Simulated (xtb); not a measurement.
# CH4BClN2O (SMILES NC(=O)NBCl): GFN2-xTB

Aim: a geometry optimisation of CH4BClN2O. 

Program for the calculation: xtb 6.7.1.

## (1) The molecule

CH4BClN2O: 10 atoms, total charge 0, spin state singlet. SMILES: `NC(=O)NBCl`. All atoms were displaced at random from a relaxed shape. The run starts from this shape.

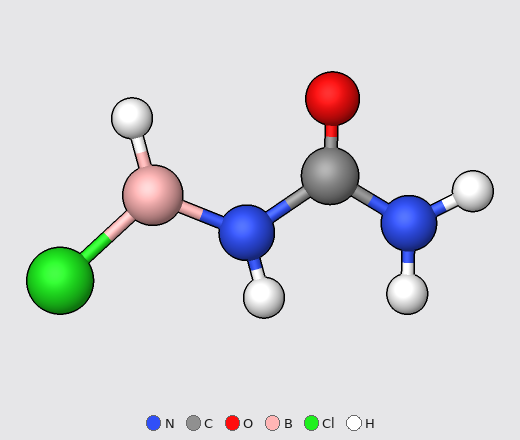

Viewed from a chosen angle; nitrogen blue, carbon grey, oxygen red, boron pink, chlorine green, hydrogen white.

## (2) A geometry optimisation at GFN2-xTB

The input, .CHRG:

```
0
```

The input, .UHF:

```
0
```

The input, xtb.inp:

```
$opt
   hessian=lindh-d2
$end
```

The input, mol.xyz:

```xyz
10
start
N      0.83405    -1.45787    -0.73169
C      0.77817    -0.22513    -0.27384
O      1.67751     0.40420    -0.30744
N     -0.51800     0.18153     0.18403
B     -0.80242     1.49018     0.72944
Cl    -2.48443     1.74247     1.29184
H      0.00484    -2.03187    -0.74275
H      1.70179    -1.87215    -1.05921
H     -1.13420    -0.54702     0.07739
H     -0.09178     2.37091     0.79724
```

Command:

```bash
$ xtb mol.xyz --gfn 2 --input xtb.inp -o normal --parallel 1 > out.txt 2> xtb.err
```

Log:

```text
* xtb version 6.7.1
[...]
          :  # basis functions                  34          :
[...]
          :  # electrons                        34          :
[...]
          :  Hamiltonian                  GFN2-xTB          :
[...]
          :  net charge                          0          :
          :  unpaired electrons                  0          :
[...]
   *** convergence criteria satisfied after 15 iterations ***
[...]
   *** GEOMETRY OPTIMIZATION CONVERGED AFTER 9 ITERATIONS ***
[...]
   *** convergence criteria satisfied after 3 iterations ***
[...]
         ::                     SUMMARY                     ::
         :::::::::::::::::::::::::::::::::::::::::::::::::::::
         :: total energy             -19.960599510158 Eh    ::
         :: gradient norm              0.000305042807 Eh/a0 ::
         :: HOMO-LUMO gap              4.561968128053 eV    ::
         ::.................................................::
         :: SCC energy               -20.134986680352 Eh    ::
         :: -> isotropic ES            0.077510685308 Eh    ::
         :: -> anisotropic ES          0.003841986623 Eh    ::
         :: -> anisotropic XC         -0.000406284457 Eh    ::
         :: -> dispersion             -0.005709787578 Eh    ::
         :: repulsion energy           0.174387170194 Eh    ::
         :: add. restraining           0.000000000000 Eh    ::
         :: total charge              -0.000000000000 e     ::
         :::::::::::::::::::::::::::::::::::::::::::::::::::::
[...]
        17        2.0000           -0.4151317             -11.2963 (HOMO)
        18                         -0.2474825              -6.7343 (LUMO)
[...]
     #   Z          covCN         q      C6AA      α(0)
     1   7 N        2.644    -0.286    27.385     7.772
     2   6 C        2.681     0.342    21.183     7.532
     3   8 O        0.859    -0.427    22.236     6.322
     4   7 N        2.651    -0.254    26.602     7.660
     5   5 B        2.610     0.351    16.775     6.940
     6  17 Cl       0.854    -0.254   107.163    15.837
     7   1 H        0.861     0.184     1.194     1.712
     8   1 H        0.860     0.204     1.086     1.633
     9   1 H        0.860     0.186     1.179     1.701
    10   1 H        0.941    -0.045     3.974     3.117
[...]
molecular dipole:
                 x           y           z       tot (Debye)
 q only:       -0.249      -1.501      -0.457
   full:       -0.442      -1.838      -0.527       4.987
molecular quadrupole (traceless):
[...]
          | TOTAL ENERGY              -19.960599510158 Eh   |
          | GRADIENT NORM               0.000305042807 Eh/α |
          | HOMO-LUMO GAP               4.561968128053 eV   |
           -------------------------------------------------
[...]
```

Standard error:

```text
normal termination of xtb
```

It also wrote xtbopt.xyz:

```text
10
 energy: -19.960599510158 gnorm: 0.000305042807 xtb: 6.7.1
N            0.79870055276880       -1.48089004957442       -0.72532394579032
C            0.76333238209427       -0.19954796194714       -0.27422761492734
O            1.72603764048414        0.52212568193169       -0.27758594583985
N           -0.49703802943153        0.19270773103471        0.19233090402934
B           -0.82430497927897        1.45749475733604        0.71331525743710
Cl          -2.43691405890900        1.69820315954213        1.22056554942305
H            0.00161533780810       -2.09057490195040       -0.73500545222727
H            1.67347391317177       -1.82662950449147       -1.07879656477292
H           -1.21193513465929       -0.52128391985532        0.13544328618853
H           -0.02743762404828        2.30364500797420        0.79429452647968
```

Wall time 0.098 s (1 thread of Intel Xeon at 2.70GHz, shared host).

The path in brief:

```csv
step,energy from the first frame kept (eV)
0,0.0000
1,-0.8680
2,-0.9309
3,-0.9484
4,-0.9556
5,-0.9581
6,-0.9586
7,-0.9588
8,-0.9589
```

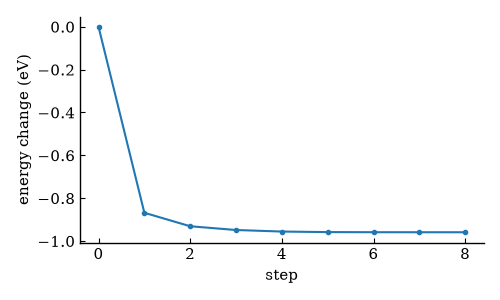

Energy along the run.

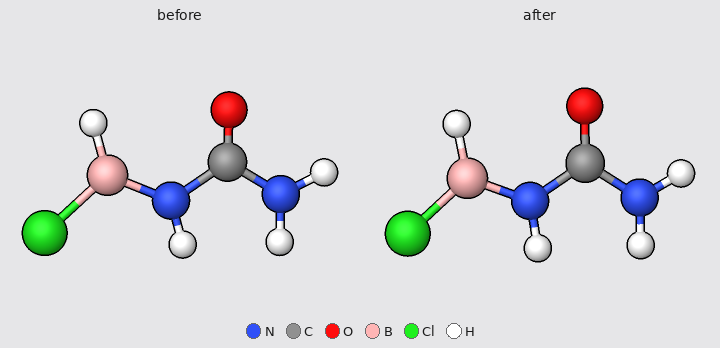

Before and after, at one scale.

After the run. Bond lengths: N1–C2 1.359 Å, C2–O3 1.203 Å, C2–N4 1.400 Å, N4–B5 1.406 Å, B5–Cl6 1.708 Å, N1–H7 1.004 Å, N1–H8 1.005 Å, N4–H9 1.012 Å, B5–H10 1.165 Å. Some angles: N1–C2–O3 122.9°, N1–C2–N4 113.5°, O3–C2–N4 123.6°, C2–N4–B5 125.8°, N4–B5–Cl6 117.2°, C2–N1–H7 123.7°, C2–N1–H8 117.6°, C2–N4–H9 114.8°, B5–N4–H9 119.4°, N4–B5–H10 121.3°.

## (3) Results

At GFN2-xTB:

| quantity | value |
| --- | --- |
| total energy at the end | -19.96060 Eh |
| dipole moment | 4.99 D |
| HOMO energy | -11.30 eV |
| LUMO energy | -6.73 eV |
| HOMO–LUMO gap | 4.56 eV |
| dispersion energy | -14.99 kJ/mol |
| mean polarisability (D4 model) | 60.2 bohr³ |

At the final geometry: Bond lengths: N1–C2 1.359 Å, C2–O3 1.203 Å, C2–N4 1.400 Å, N4–B5 1.406 Å, B5–Cl6 1.708 Å, N1–H7 1.004 Å, N1–H8 1.005 Å, N4–H9 1.012 Å, B5–H10 1.165 Å. Some angles: N1–C2–O3 122.9°, N1–C2–N4 113.5°, O3–C2–N4 123.6°, C2–N4–B5 125.8°, N4–B5–Cl6 117.2°, C2–N1–H7 123.7°, C2–N1–H8 117.6°, C2–N4–H9 114.8°, B5–N4–H9 119.4°, N4–B5–H10 121.3°. The optimisation took 9 steps and changed the energy by -0.959 eV.
